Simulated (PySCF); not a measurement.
# CH4O2Si (SMILES O=CO[SiH3]): what the fields show

```yaml
atoms:
  - { symbol: O, position_ang: [1.9359, 0.8684, 1.2505] }
  - { symbol: C, position_ang: [1.5372, 0.2051, 0.3472] }
  - { symbol: O, position_ang: [0.3886, -0.4888, 0.3664] }
  - { symbol: Si, position_ang: [-1.1636, -0.2088, -0.2164] }
  - { symbol: H, position_ang: [2.0977, 0.0555, -0.6045] }
  - { symbol: H, position_ang: [-1.9274, -1.4508, 0.0603] }
  - { symbol: H, position_ang: [-1.7665, 0.9613, 0.4805] }
  - { symbol: H, position_ang: [-1.1018, 0.0582, -1.6840] }
```

Geometry: PBE0-D3(BJ)/def2-SVP.

Computed with PySCF 2.14.0, PBE0/pcSseg-2, SCF density, gas phase, non-relativistic.

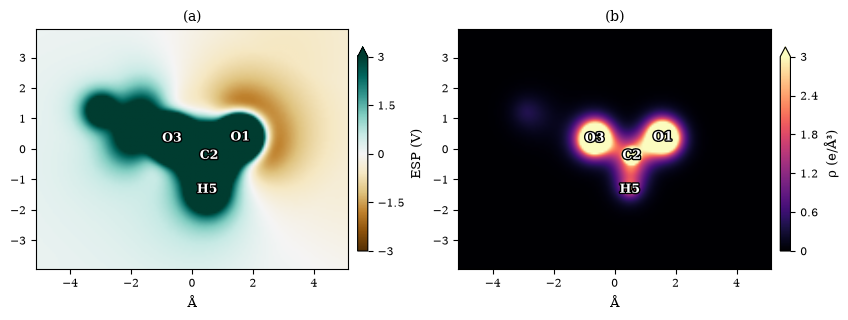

Figure 1. (a) electrostatic potential; (b) electron density on the plane of atoms O3, C2 and H5.

> Describe what can be read from this map.

The plane passes through O, C and H nuclei. C–O (1.19 Å): ρ is about 3.6 e/Å³ halfway. C–H (1.11 Å): ρ is about 2 e/Å³ halfway. C–O (1.34 Å): the density is about 2.4 e/Å³ at the midpoint. In this plane, outside the dense part of the molecule, the potential is most negative (−1.8 V) near O1.

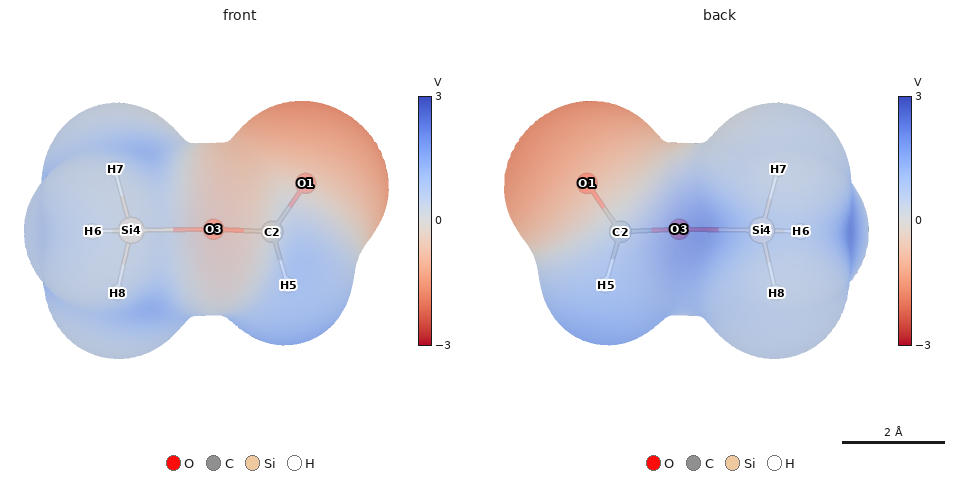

Figure 2. The molecular electrostatic potential painted on the density surface at 0.002 e/bohr³, seen from the front and from behind; red is negative and blue positive.

> Describe the electrostatic potential map.

The most negative region (about −1.6 V) lies over O1, the most positive (about +2.0 V) over Si4. O1 is a likely acceptor of a hydrogen bond.

> What dipole moment does the calculation give?

Its dipole moment is 2.99 D.

Run time: the PBE0/pcSseg-2 NMR shielding run behind this (8 atoms in its input) needed 22 s of wall time on one thread of Intel Xeon Platinum 8259CL, with a peak memory of 0.75 GiB. The host was shared with other jobs.
